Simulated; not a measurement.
## Electronic structure of F3H2NZr (SMILES [NH2][Zr]([F])([F])[F]) in real space

```yaml
atoms:
  - { symbol: N, position_ang: [-0.6180, 0.8120, 0.7097] }
  - { symbol: Zr, position_ang: [0.3704, -0.5230, -0.4320] }
  - { symbol: F, position_ang: [1.6254, -1.4421, 0.6672] }
  - { symbol: F, position_ang: [-0.9257, -1.6543, -1.2447] }
  - { symbol: F, position_ang: [1.3647, 0.3967, -1.7767] }
  - { symbol: H, position_ang: [-1.6040, 1.0262, 0.6382] }
  - { symbol: H, position_ang: [-0.2129, 1.3845, 1.4383] }
```

Geometry: PBE0-D4/def2-TZVP; core potentials replace the inner electrons of Zr.

The calculation used RKS PBE0-D4/def2-TZVPP.

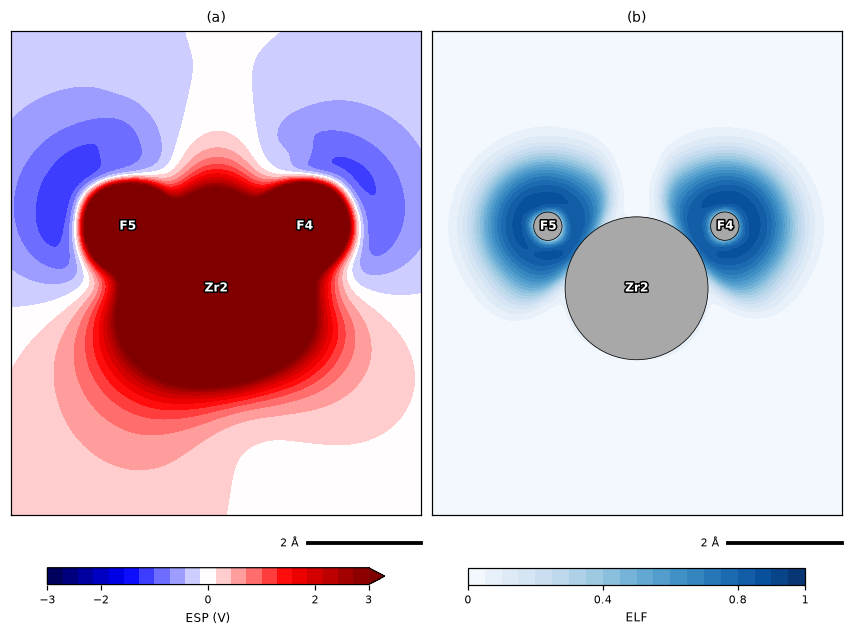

Figure 1. (a) electrostatic potential; (b) electron localisation function on the plane of atoms F4, Zr2 and F5. Grey discs cover the atomic cores in the ELF map.

What does the map show?

Answer.
- The plane passes through Zr and F nuclei.
- Zr–F (1.90 Å): the ELF peaks at about 0.85 in the valence shell of F, 0.5 Å from its nucleus, and drops to about 0.25 between the two atoms.
- In this plane, outside the dense part of the molecule, the potential is most negative (−1.2 V) near F5.

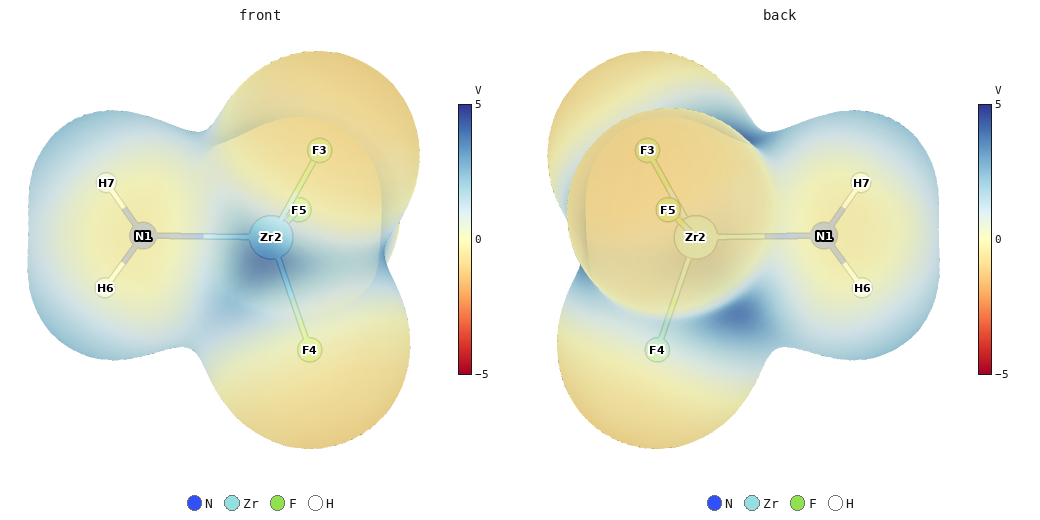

Figure 2. The electrostatic potential painted on the density surface at 0.002 e/bohr³, seen from the front and from behind; red is negative and blue positive.

Which sites attract a positive test charge, and which a negative one?

Answer. A positive charge is drawn to the negative regions and a negative charge to the positive ones. The most negative region (about −1.1 V, or −25 kcal/mol for a unit charge) lies over F5, the most positive (about +4.2 V, or +97 kcal/mol for a unit charge) over Zr2.

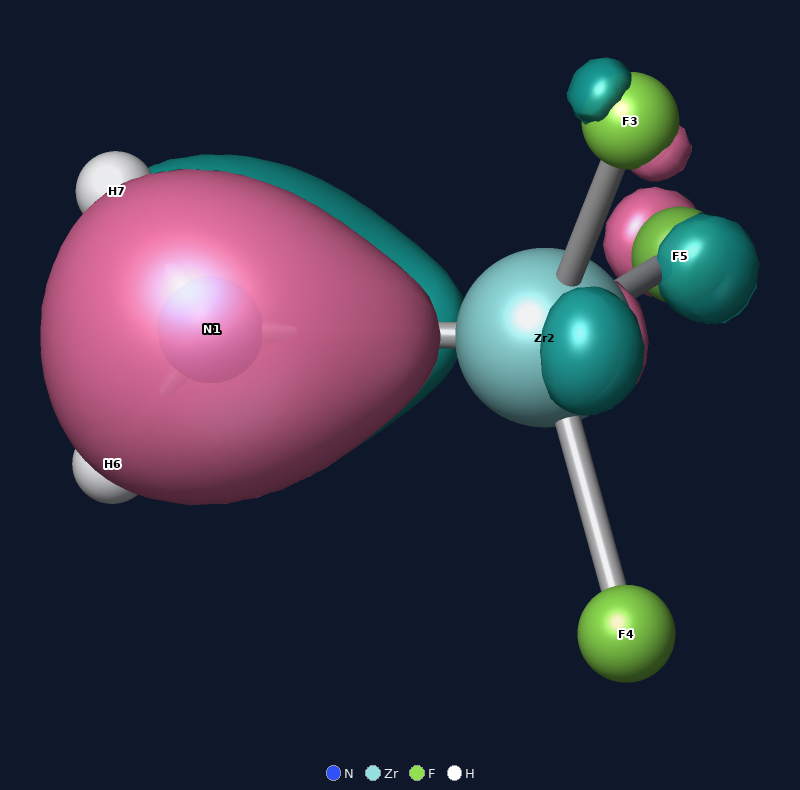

Figure 3. The HOMO at ±0.15 Å⁻³ᐟ² (teal and pink are the two phases), seen across its widest extent.

Where does this orbital lie, and at what energy?

Answer. It lies mainly on N1 (about 70 %) and Zr2 (about 15 %); largely a lone pair of N1. Its energy is −8.18 eV.

A run of the PBE0-D4/def2-TZVPP single point behind this (7 atoms in its input) needed 1.9 s on 4 threads of Arm Neoverse V2. Command: `dft run in.yaml --threads 4 --pin off --events-out ev --progress --plain --max-ram 10444MiB`. The host was shared, so the time is rough. The program was a development build.
